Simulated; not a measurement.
# AgB: one candidate of a structure search, part 3 of 3

Where does this trial cell of AgB go when cell and atoms are let free?

DFT PBE, scalar-relativistic, plane waves, PAW.

### Step 5. Final relaxation

The end of the coarse run is made exact in the group found at a tolerance of 0.06 Å and reduced to its primitive cell.

Input file input.yaml:

```yaml
crystal:
  lattice:
    - [3.2400333333, 0.0, 0.0]
    - [-1.6200166666, 2.8059511757, 0.0]
    - [0.0, 0.0, 2.8321675264]
  atoms:
    - { symbol: Ag, position: [0.3333333333, 0.6666666667, 0.5] }
    - { symbol: B, position: [0.0, 0.0, 0.0] }
basis:
  ecutwfc: 420
kpoints:
  mp_grid: { grid: [18, 18, 20] }
hamiltonian:
  xc: pbe
scf:
  occupations: { method: gaussian, width: 0.1 }
output:
  forces: true
  stress: true
  eigenvalues: true
  write_density: true
  write_potential: true
  elf: true
  volumetric_format: npy
relax:
  adjacent_minimum: "off"
  f_tol: 0.01
  max_steps: 80
  cell: { stress_tol: 0.05 }
```

Command:

```sh
dft run input.yaml --threads 1 --pin off --max-ram 2560MiB --backend cpu --events-out ev --progress --plain --runs-dir out
```

Log:

```text
Warning: RAYON_NUM_THREADS=1 ignored (pool sized by the plan → 1); use --threads N
Engine: dft, aarch64-unknown-linux-gnu
Pseudopotentials: kind: paw
Pseudopotential: Ag, paw, valence charge 19, recommended cutoff 420 eV (normal), Ag.paw
Pseudopotential: B, paw, valence charge 3, recommended cutoff 420 eV (normal), B.paw
Functional definition: PBE
  parameter kappa = 0.804
  parameter beta = 0.06672455060314922
  exchange = pbe_x(kappa = kappa, mu = beta*pi^2/3)
  correlation = pbe_c(beta = beta)
Crystal: 2 atoms, lattice volume = 25.748 Å³
Basis set: ecut = 420 eV, 525 PW (Γ), exchange–correlation on 48×48×40 points (8 copies of the dense FFT grid, shifted against one another)
Bands: 15, of which v1, the nominal top of the filled ones, is band 11 counted from 1 (10 counted from 0)
Symmetry: 12 space group operations
Space group: P-6m2 (ITA 187), of the structure as read, at distance tolerance 3.0e-5 Å
k-points: 407 of 6480 (time reversal used)
Non-local potential: Ag, projectors of the file, l = 0: 3, l = 1: 2, l = 2: 2, l = 3: 1
Non-local potential: B, projectors of the file, l = 0: 2, l = 1: 2, l = 2: 1
PAW form: soft (Blöchl's): semilocal exchange-correlation on the pseudo side does not see the compensation charge
PAW one-centre angular grid: Ag, 590 points (default); XC on 64 Gauss nodes
PAW one-centre angular grid: B, 110 points (default); XC on 64 Gauss nodes
Initial density: superposition of atomic densities (neutral atoms: chi_scale 0, normalization atom), corrected by the library's trained network
Initial wavefunctions: pseudopotential atomic-orbital guess
Functional: x = pbe(κ = 0.804, μ = 0.2195149727645171), c = pbe(β = 0.06672455060314922)
SCF iter   1: F=—  HF=-7744.019363 eV  |F-HF|=—  |Δ(HF+E_count)|=         —  Δρ=7.28e-3  dr2=1.06e-2  ethr=1.77e-3  ⟨swp⟩=4.0  Hψ=26994  notcnv=0
preconditioner: auto → none  [metal: Δε(μ)=0.026 eV  Ē_g=11.141 eV  σ=0.100 eV  W_gap=0.15  n_scr=8 (ndim 8)  ℏωp=27.4 eV  f_vac=0.000  D(μ)=0.43/eV (n_scr^D=0)  sad-step TF]
SCF iter   2: F=—  HF=-7744.018304 eV  |F-HF|=—  |Δ(HF+E_count)|=   1.06e-3  Δρ=3.88e-3  dr2=3.35e-3  ethr=4.81e-5  ⟨swp⟩=1.0  Hψ=9361  notcnv=0
SCF iter   3: F=—  HF=-7744.017654 eV  |F-HF|=—  |Δ(HF+E_count)|=   6.50e-4  Δρ=4.06e-4  dr2=4.16e-5  ethr=1.52e-5  ⟨swp⟩=2.3  Hψ=8724  notcnv=0
SCF iter   4: F=—  HF=-7744.017656 eV  |F-HF|=—  |Δ(HF+E_count)|=   1.28e-6  Δρ=9.90e-5  dr2=1.30e-6  ethr=1.89e-7  ⟨swp⟩=2.1  Hψ=9059  notcnv=0
iter 5 did not close the SCF: its close was put off for the readings that it lacked (scf_convergence_deferred on its scf_iter line)
SCF iter   5: F=-7744.017656 eV  HF=-7744.017656 eV  |F-HF|=1.67e-8  |Δ(HF+E_count)|=   4.24e-7  Δρ=1.88e-5  dr2=5.41e-8  ethr=5.93e-9  ⟨swp⟩=2.4  Hψ=10217  notcnv=0
SCF iter   6: F=-7744.017656 eV  HF=-7744.017656 eV  |F-HF|=9.00e-11  |Δ(HF+E_count)|=   7.48e-9  Δρ=1.19e-6  dr2=1.63e-10  ethr=2.46e-10  ⟨swp⟩=5.1  Hψ=32383  notcnv=0
SCF 1 converged in 6 iterations: F = -7744.017656 eV  dr2 = 1.63e-10
relax step   1: F+E_penalty+E_count = -7744.01765604 eV  Δ(F+E_penalty+E_count) = +0.000e0 eV  max|allowed force component| = 4.163e-17 eV/Å  Δτ_max = 0.0000 Å  P = -0.522 GPa  Ω = 25.748 Å³  (6 SCF iters, dr2 threshold 1.00e-7 eV, accepted)
Crystal: 2 atoms, lattice volume = 25.699 Å³
Initial density: handed on by an earlier stage of this run
Initial wavefunctions: those handed on with the density
iter 1 solved again at ethr=6.76e-7 eV; its pass at ethr=3.10e-3 eV (dr2=1.49e-4 eV) is discarded
SCF iter   1: F=—  HF=-7744.019772 eV  |F-HF|=—  |Δ(HF+E_count)|=         —  Δρ=8.40e-4  dr2=1.15e-4  ethr=6.76e-7  ⟨swp⟩=2.0  Hψ=39188  notcnv=0
preconditioner: auto → none  [metal: Δε(μ)=0.022 eV  Ē_g=11.192 eV  σ=0.100 eV  W_gap=0.12  n_scr=8 (ndim 8)  ℏωp=27.4 eV  f_vac=0.000  D(μ)=0.45/eV (n_scr^D=0)]
SCF iter   2: F=—  HF=-7744.019775 eV  |F-HF|=—  |Δ(HF+E_count)|=   2.75e-6  Δρ=3.93e-4  dr2=1.89e-5  ethr=5.24e-7  ⟨swp⟩=1.0  Hψ=6117  notcnv=0
SCF iter   3: F=—  HF=-7744.019777 eV  |F-HF|=—  |Δ(HF+E_count)|=   1.82e-6  Δρ=6.53e-5  dr2=6.19e-7  ethr=8.59e-8  ⟨swp⟩=2.1  Hψ=8428  notcnv=0
iter 4 did not close the SCF: its close was put off for the readings that it lacked (scf_convergence_deferred on its scf_iter line)
SCF iter   4: F=-7744.019777 eV  HF=-7744.019777 eV  |F-HF|=1.00e-8  |Δ(HF+E_count)|=   1.21e-8  Δρ=1.33e-5  dr2=2.31e-8  ethr=2.81e-9  ⟨swp⟩=2.5  Hψ=10398  notcnv=0
iter 5 did not close the SCF: its close was put off for the readings that it lacked (scf_convergence_deferred on its scf_iter line)
SCF iter   5: F=-7744.019777 eV  HF=-7744.019777 eV  |F-HF|=9.64e-11  |Δ(HF+E_count)|=   1.02e-9  Δρ=1.56e-6  dr2=2.51e-10  ethr=1.05e-10  ⟨swp⟩=2.6  Hψ=10192  notcnv=0
SCF iter   6: F=-7744.019777 eV  HF=-7744.019777 eV  |F-HF|=4.55e-12  |Δ(HF+E_count)|=  1.59e-10  Δρ=1.56e-7  dr2=2.74e-12  ethr=1.14e-12  ⟨swp⟩=3.7  Hψ=26499  notcnv=0
SCF 2 converged in 6 iterations: F = -7744.019777 eV  dr2 = 2.74e-12
relax step   2: F+E_penalty+E_count = -7744.01977702 eV  Δ(F+E_penalty+E_count) = -2.121e-3 eV  max|allowed force component| = 2.267e-16 eV/Å  Δτ_max = 0.0000 Å  P = +0.002 GPa  Ω = 25.699 Å³  energy of the carried Pulay correction = +6.087e-5 eV  (6 SCF iters, dr2 threshold 2.00e-7 eV, accepted)
Crystal: 2 atoms, lattice volume = 25.743 Å³
iter 1 solved again at ethr=8.14e-7 eV; its pass at ethr=3.10e-3 eV (dr2=1.79e-4 eV) is discarded
SCF iter   1: F=—  HF=-7744.020943 eV  |F-HF|=—  |Δ(HF+E_count)|=         —  Δρ=1.39e-3  dr2=2.67e-4  ethr=8.14e-7  ⟨swp⟩=2.0  Hψ=39854  notcnv=0
preconditioner: auto → none  [metal: Δε(μ)=0.019 eV  Ē_g=11.198 eV  σ=0.100 eV  W_gap=0.11  n_scr=8 (ndim 8)  ℏωp=27.4 eV  f_vac=0.000  D(μ)=0.52/eV (n_scr^D=0)]
SCF iter   2: F=—  HF=-7744.020930 eV  |F-HF|=—  |Δ(HF+E_count)|=   1.31e-5  Δρ=6.31e-4  dr2=4.16e-5  ethr=8.14e-7  ⟨swp⟩=2.2  Hψ=8528  notcnv=0
SCF iter   3: F=—  HF=-7744.020947 eV  |F-HF|=—  |Δ(HF+E_count)|=   1.70e-5  Δρ=1.36e-4  dr2=2.97e-6  ethr=1.89e-7  ⟨swp⟩=1.3  Hψ=7479  notcnv=0
iter 4 did not close the SCF: its close was put off for the readings that it lacked (scf_convergence_deferred on its scf_iter line)
SCF iter   4: F=-7744.020946 eV  HF=-7744.020946 eV  |F-HF|=2.51e-9  |Δ(HF+E_count)|=   1.48e-7  Δρ=1.54e-5  dr2=1.95e-8  ethr=1.35e-8  ⟨swp⟩=2.4  Hψ=9621  notcnv=0
iter 5 did not close the SCF: its close was put off for the readings that it lacked (scf_convergence_deferred on its scf_iter line)
SCF iter   5: F=-7744.020946 eV  HF=-7744.020946 eV  |F-HF|=1.26e-10  |Δ(HF+E_count)|=   7.68e-9  Δρ=1.32e-6  dr2=1.64e-10  ethr=8.86e-11  ⟨swp⟩=2.6  Hψ=9968  notcnv=0
SCF iter   6: F=-7744.020946 eV  HF=-7744.020946 eV  |F-HF|=0.00e0  |Δ(HF+E_count)|=  1.68e-10  Δρ=1.49e-7  dr2=1.82e-12  ethr=1.00e-12  ⟨swp⟩=3.9  Hψ=27310  notcnv=0
SCF 3 converged in 6 iterations: F = -7744.020946 eV  dr2 = 1.82e-12
relax step   3: F+E_penalty+E_count = -7744.02094639 eV  Δ(F+E_penalty+E_count) = -1.169e-3 eV  max|allowed force component| = 8.327e-17 eV/Å  Δτ_max = 0.0000 Å  P = +0.266 GPa  Ω = 25.743 Å³  energy of the carried Pulay correction = +6.767e-5 eV  (6 SCF iters, dr2 threshold 2.00e-7 eV, accepted)
Crystal: 2 atoms, lattice volume = 25.789 Å³
iter 1 solved again at ethr=3.00e-7 eV; its pass at ethr=3.10e-3 eV (dr2=6.59e-5 eV) is discarded
SCF iter   1: F=—  HF=-7744.020971 eV  |F-HF|=—  |Δ(HF+E_count)|=         —  Δρ=4.40e-4  dr2=6.90e-5  ethr=3.00e-7  ⟨swp⟩=2.0  Hψ=33841  notcnv=0
preconditioner: auto → none  [metal: Δε(μ)=0.024 eV  Ē_g=11.182 eV  σ=0.100 eV  W_gap=0.13  n_scr=8 (ndim 8)  ℏωp=27.4 eV  f_vac=0.000  D(μ)=0.53/eV (n_scr^D=0)]
SCF iter   2: F=—  HF=-7744.020966 eV  |F-HF|=—  |Δ(HF+E_count)|=   5.44e-6  Δρ=1.28e-4  dr2=5.43e-6  ethr=3.00e-7  ⟨swp⟩=2.2  Hψ=8508  notcnv=0
SCF iter   3: F=—  HF=-7744.020964 eV  |F-HF|=—  |Δ(HF+E_count)|=   1.69e-6  Δρ=3.36e-5  dr2=3.92e-7  ethr=2.47e-8  ⟨swp⟩=1.8  Hψ=6825  notcnv=0
iter 4 did not close the SCF: its close was put off for the readings that it lacked (scf_convergence_deferred on its scf_iter line)
SCF iter   4: F=-7744.020964 eV  HF=-7744.020964 eV  |F-HF|=1.37e-9  |Δ(HF+E_count)|=   8.82e-8  Δρ=4.84e-6  dr2=2.62e-9  ethr=1.78e-9  ⟨swp⟩=2.4  Hψ=8070  notcnv=0
iter 5 did not close the SCF: its close was put off for the readings that it lacked (scf_convergence_deferred on its scf_iter line)
SCF iter   5: F=-7744.020964 eV  HF=-7744.020964 eV  |F-HF|=1.46e-11  |Δ(HF+E_count)|=   1.63e-9  Δρ=4.11e-7  dr2=1.35e-11  ethr=1.19e-11  ⟨swp⟩=2.2  Hψ=9364  notcnv=0
SCF iter   6: F=-7744.020964 eV  HF=-7744.020964 eV  |F-HF|=1.82e-12  |Δ(HF+E_count)|=  2.18e-11  Δρ=4.95e-8  dr2=2.31e-13  ethr=1.00e-12  ⟨swp⟩=4.0  Hψ=25559  notcnv=0
SCF 4 converged in 6 iterations: F = -7744.020964 eV  dr2 = 2.31e-13
relax step   4: F+E_penalty+E_count = -7744.02096419 eV  Δ(F+E_penalty+E_count) = -1.780e-5 eV  max|allowed force component| = 1.897e-16 eV/Å  Δτ_max = 0.0000 Å  P = +0.060 GPa  Ω = 25.789 Å³  energy of the carried Pulay correction = +3.632e-5 eV  (6 SCF iters, dr2 threshold 1.82e-7 eV, accepted)
Crystal: 2 atoms, lattice volume = 25.804 Å³
iter 1 solved again at ethr=3.30e-8 eV; its pass at ethr=3.10e-3 eV (dr2=7.25e-6 eV) is discarded
SCF iter   1: F=—  HF=-7744.020949 eV  |F-HF|=—  |Δ(HF+E_count)|=         —  Δρ=1.46e-4  dr2=7.35e-6  ethr=3.30e-8  ⟨swp⟩=2.0  Hψ=33871  notcnv=0
preconditioner: auto → none  [metal: Δε(μ)=0.027 eV  Ē_g=11.175 eV  σ=0.100 eV  W_gap=0.15  n_scr=8 (ndim 8)  ℏωp=27.4 eV  f_vac=0.000  D(μ)=0.53/eV (n_scr^D=0)]
SCF iter   2: F=—  HF=-7744.020958 eV  |F-HF|=—  |Δ(HF+E_count)|=   8.57e-6  Δρ=4.37e-5  dr2=5.87e-7  ethr=3.30e-8  ⟨swp⟩=2.2  Hψ=8530  notcnv=0
SCF iter   3: F=—  HF=-7744.020958 eV  |F-HF|=—  |Δ(HF+E_count)|=   1.74e-7  Δρ=1.16e-5  dr2=4.31e-8  ethr=2.67e-9  ⟨swp⟩=1.8  Hψ=6882  notcnv=0
iter 4 did not close the SCF: its close was put off for the readings that it lacked (scf_convergence_deferred on its scf_iter line)
SCF iter   4: F=-7744.020958 eV  HF=-7744.020958 eV  |F-HF|=1.66e-10  |Δ(HF+E_count)|=   8.84e-9  Δρ=1.66e-6  dr2=3.10e-10  ethr=1.96e-10  ⟨swp⟩=2.4  Hψ=8205  notcnv=0
iter 5 did not close the SCF: its close was put off for the readings that it lacked (scf_convergence_deferred on its scf_iter line)
SCF iter   5: F=-7744.020958 eV  HF=-7744.020958 eV  |F-HF|=9.09e-13  |Δ(HF+E_count)|=  2.37e-10  Δρ=1.36e-7  dr2=1.53e-12  ethr=1.41e-12  ⟨swp⟩=2.2  Hψ=9128  notcnv=0
SCF iter   6: F=-7744.020958 eV  HF=-7744.020958 eV  |F-HF|=0.00e0  |Δ(HF+E_count)|=  2.73e-12  Δρ=1.53e-8  dr2=2.27e-14  ethr=1.00e-12  ⟨swp⟩=3.3  Hψ=22449  notcnv=0
SCF 5 converged in 6 iterations: F = -7744.020958 eV  dr2 = 2.27e-14
relax step   5: F+E_penalty+E_count = -7744.02095785 eV  Δ(F+E_penalty+E_count) = +6.342e-6 eV  max|allowed force component| = 1.850e-16 eV/Å  Δτ_max = 0.0000 Å  P = -0.001 GPa  Ω = 25.804 Å³  energy of the carried Pulay correction = +2.664e-5 eV  (6 SCF iters, accepted)
Initial wavefunctions: pseudopotential atomic-orbital guess (no wavefunctions were taken with the density)
iter 1 solved again at ethr=3.01e-9 eV; its pass at ethr=3.10e-3 eV (dr2=6.63e-7 eV) is discarded
SCF iter   1: F=—  HF=-7744.020975 eV  |F-HF|=—  |Δ(HF+E_count)|=         —  Δρ=7.30e-5  dr2=2.05e-7  ethr=3.01e-9  ⟨swp⟩=3.8  Hψ=46226  notcnv=0
preconditioner: auto → none  [metal: Δε(μ)=0.028 eV  Ē_g=11.173 eV  σ=0.100 eV  W_gap=0.16  n_scr=8 (ndim 8)  ℏωp=27.4 eV  f_vac=0.000  D(μ)=0.53/eV (n_scr^D=0)]
SCF iter   2: F=—  HF=-7744.020986 eV  |F-HF|=—  |Δ(HF+E_count)|=   1.06e-5  Δρ=3.41e-5  dr2=3.97e-8  ethr=9.32e-10  ⟨swp⟩=2.0  Hψ=10036  notcnv=0
SCF iter   3: F=—  HF=-7744.020986 eV  |F-HF|=—  |Δ(HF+E_count)|=   1.57e-7  Δρ=2.93e-6  dr2=3.42e-10  ethr=1.81e-10  ⟨swp⟩=2.2  Hψ=9509  notcnv=0
iter 4 did not close the SCF: its close was put off for the readings that it lacked (scf_convergence_deferred on its scf_iter line)
SCF iter   4: F=-7744.020986 eV  HF=-7744.020986 eV  |F-HF|=1.09e-11  |Δ(HF+E_count)|=   1.75e-9  Δρ=3.37e-7  dr2=1.87e-11  ethr=1.56e-12  ⟨swp⟩=2.0  Hψ=10057  notcnv=0
iter 5 did not close the SCF: its close was put off for the readings that it lacked (scf_convergence_deferred on its scf_iter line)
SCF iter   5: F=-7744.020986 eV  HF=-7744.020986 eV  |F-HF|=1.82e-12  |Δ(HF+E_count)|=  3.64e-12  Δρ=8.72e-8  dr2=1.33e-12  ethr=1.00e-12  ⟨swp⟩=1.0  Hψ=6105  notcnv=0
iter 6 did not close the SCF: its close was put off for the readings that it lacked (scf_convergence_deferred on its scf_iter line)
SCF iter   6: F=-7744.020986 eV  HF=-7744.020986 eV  |F-HF|=9.09e-13  |Δ(HF+E_count)|=  2.73e-12  Δρ=1.20e-8  dr2=8.92e-15  ethr=1.00e-12  ⟨swp⟩=1.0  Hψ=6105  notcnv=0
iter 7 did not close the SCF: its close was put off for the readings that it lacked (scf_convergence_deferred on its scf_iter line)
SCF iter   7: F=-7744.020986 eV  HF=-7744.020986 eV  |F-HF|=9.09e-13  |Δ(HF+E_count)|=    0.00e0  Δρ=2.45e-9  dr2=1.21e-15  ethr=1.00e-12  ⟨swp⟩=1.0  Hψ=6105  notcnv=0
SCF iter   8: F=-7744.020986 eV  HF=-7744.020986 eV  |F-HF|=9.09e-13  |Δ(HF+E_count)|=    0.00e0  Δρ=2.11e-10  dr2=7.15e-18  ethr=1.00e-12  ⟨swp⟩=2.0  Hψ=16580  notcnv=0
SCF 6 converged in 8 iterations: F = -7744.020986 eV  dr2 = 7.15e-18
relax step   6: F+E_penalty+E_count = -7744.02098615 eV  Δ(F+E_penalty+E_count) = -2.830e-5 eV  max|allowed force component| = 2.405e-16 eV/Å  Δτ_max = 0.0000 Å  P = -0.001 GPa  Ω = 25.804 Å³  stress off target by 2.34e-2 GPa  SCF on the basis re-selected at this cell (its energy is not comparable with the rows above)  (8 SCF iters)
basis re-selected at this cell: Δ(F+E_penalty+E_count) = -2.830e-5 eV, ΔP = +0.001 GPa vs the last step (what re-selecting the basis moved, of the pressure what is left beyond the Pulay correction that the steps carried, after the strain that the cell walked since its last selection, with what the two solves' SCF thresholds leave and, on support functions, any second-order correction that the steps lacked; it is no measure of the basis error at this ecutwfc). This SCF's stress stands 2.34e-2 GPa from its target on what of the cell is left free (relax.cell.stress_tol is 5.00e-2 GPa) and its largest allowed force component is 2.41e-16 eV/Å (relax.f_tol is 1.00e-2 eV/Å): within both
SCF converged after 8 iterations
Free energy (F): -7744.020986 eV
Harris-Foulkes:  -7744.020986 eV  (|F-HF|=9.09e-13)
Internal energy: -7744.018321 eV  (E = F + TS)
E sigma→0 (E₀):  -7744.019654 eV
Entropy (-TS):   -0.002665 eV (-1.333 meV/atom)
Fermi energy:    14.697374 eV
--- Per-component energies (eV) ---
  E_band       = -282.948758
  E_kinetic    = 567.342420
  E_local      = -2631.982201  (includes V_loc(G=0)·N_el)
  E_nonlocal   = 89.817331
  E_hartree    = 1186.105973
  E_xc         = -215.632946
  E_vxc        = -271.414161  (∫ρ·V_xc dr)
  E_paw        = -3977.346598  (= ΣΔE_a)
  E_vpaw       = -408.924407  (= ΣTr[D̂ρ^β])
  E_aug_tail   = 0.000313  (compensation charges beyond the density's cutoff)
  E_ewald      = -2762.322613
  E_smearing   = -0.002665  (= −TS)
  E_closure    = 0.000000  (closes the sum)
  Σ components = -7744.020986   (vs F -7744.020986, Δ=0.00e0)
--- Forces (eV/Å), atoms counted from 1 ---
  atom   1  Ag    -0.00000000    -0.00000000     0.00000000
  atom   2  B      0.00000000     0.00000000     0.00000000
  max |Σ_I F_I| component: 4.07e-16 eV/Å
--- Stress (GPa, compression-positive) ---
        0.010788       0.000000      -0.000000
        0.000000       0.010788       0.000000
       -0.000000       0.000000      -0.023434
  P = ⅓ Tr σ = -0.0006 GPa (-0.006 kbar)
--- Band table (eV; the first three rows and the last of 407) ---
  k-point 0: bands = ["-78.6950", "-42.1474", "-42.0885", "-42.0885", "3.4139", "7.6257", "8.3459", "8.3459", "9.8201", "9.8201", "17.7260", "17.7615", "17.7615", "21.9358", "25.4578"]
  k-point 1: bands = ["-78.6948", "-42.1509", "-42.0881", "-42.0881", "3.4637", "7.6558", "8.3586", "8.3586", "9.7798", "9.7798", "17.5319", "17.7902", "17.7902", "21.9630", "25.5150"]
  k-point 2: bands = ["-78.6940", "-42.1610", "-42.0872", "-42.0872", "3.6119", "7.7426", "8.3953", "8.3953", "9.6661", "9.6661", "17.0045", "17.8666", "17.8666", "22.0432", "25.6892"]
  k-point 406: bands = ["-78.6825", "-42.2855", "-42.0945", "-42.0930", "6.3311", "7.0522", "8.1117", "9.3591", "10.4372", "12.9510", "14.0321", "14.6446", "17.5813", "19.0177", "19.8058"]
--- Relaxed structure (5 steps of the walk, 5 accepted, 1 SCFs on fresh bases) ---
  F+E_penalty+E_count = -7744.02098615 eV   max|allowed force component| = 2.405e-16 eV/Å   (the final SCF, on the basis selected at the relaxed cell)
  cell:  # Å, volume = 25.8042 Å³
    - [3.2820006252837737, -2.9241322173441746e-11, 0.0]
    - [-1.6410003126165629, 2.8422959167467807, 0.0]
    - [0.0, 0.0, 2.7661922209631022]
  atoms:
    - { symbol: Ag, position: [0.3333333333333333, 0.6666666666666667, 0.5] }
    - { symbol: B, position: [0.0, -2.775557561562891e-17, 0.0] }
```

Wall time 2.7 min (1 thread of Arm Neoverse N1, shared host); peak memory 0.47 GiB.

The steps of the relaxation:

```
step  energy from step 1 (eV/cell)  largest force component (eV/Å)  pressure (GPa)  volume (Å³)
   1                        0.0000                          0.0000           -0.52        25.75
   2                       -0.0021                          0.0000            0.00        25.70
   3                       -0.0033                          0.0000            0.27        25.74
   4                       -0.0033                          0.0000            0.06        25.79
   5                       -0.0033                          0.0000            0.00        25.80
   6                       -0.0033                          0.0000            0.00        25.80
```

Step 1 is the start. Step 6 repeats the geometry before it on a plane-wave basis chosen anew for that cell, so its energy need not be comparable with the rows above.

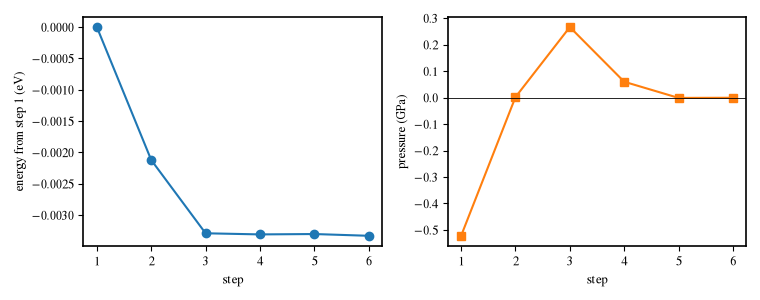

Energy and pressure along the relaxation.

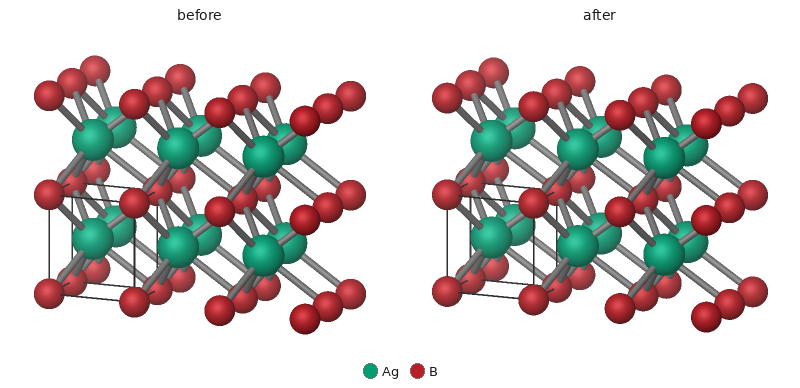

Before and after, at one scale. The change is too small to see at this scale.

|  | before | after | change |
| --- | --- | --- | --- |
| a (Å) | 3.240 | 3.282 | +1.3 % |
| b (Å) | 3.240 | 3.282 | +1.3 % |
| c (Å) | 2.832 | 2.766 | -2.3 % |
| volume (Å³/atom) | 12.87 | 12.90 | +0.2 % |
| shortest distance (Å) | 2.346 | 2.346 | 0.0 % |
| space group (0.01 Å) | P-6m2 | P-6m2 | same |

The run keeps the 12 symmetry operations of the start, so it could not have lowered the symmetry.

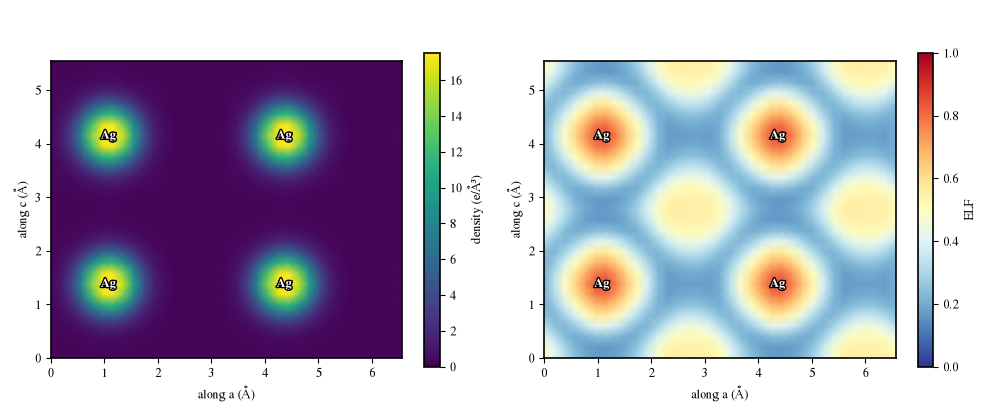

Density (left) and ELF (right) in a lattice plane of the grid's cell (edges 3.28 and 2.77 Å, at 0.667 of the third edge), which holds Ag. Only atoms in the plane are labelled; the density scale stops at 17.53 e/Å³. Both are smooth fields of the valence electrons: close to the nuclei they are not physical.

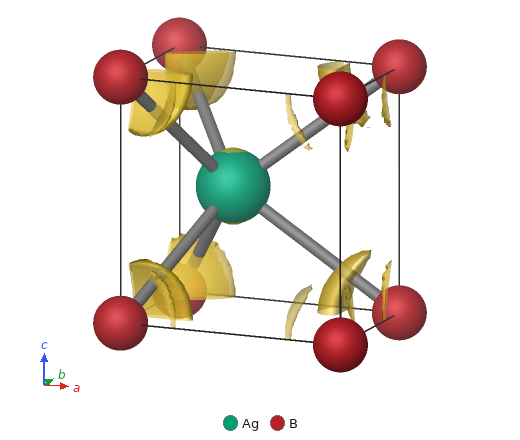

Surface of ELF = 0.68, drawn in one cell.

The highest ELF values outside the cores: 0.74 on the B–Ag line, 0.8 Å from B.

### Step 6. What came out

This closing draws on all 3 parts. Changes of volume or cell count from the first structure of part 1.

| quantity | value |
| --- | --- |
| symmetry at the end (tolerance 0.05 Å) | space group P-6m2 (No. 187) |
| conventional cell | a = 3.282 Å, b = 3.282 Å, c = 2.766 Å, α = 90.00°, β = 90.00°, γ = 120.00° |
| volume | 12.90 Å³/atom |
| energy over the elements | +1.22 eV/atom |
| gap on the mesh | none (metal) |

In words: The space group P-6m2 (No. 187) is kept, and the volume per atom grows by 4.4 % from the first guess. The formation energy is positive, so the separate elements lie lower. No finished test with a distortion of lower symmetry is shown, so the end may be a saddle point.
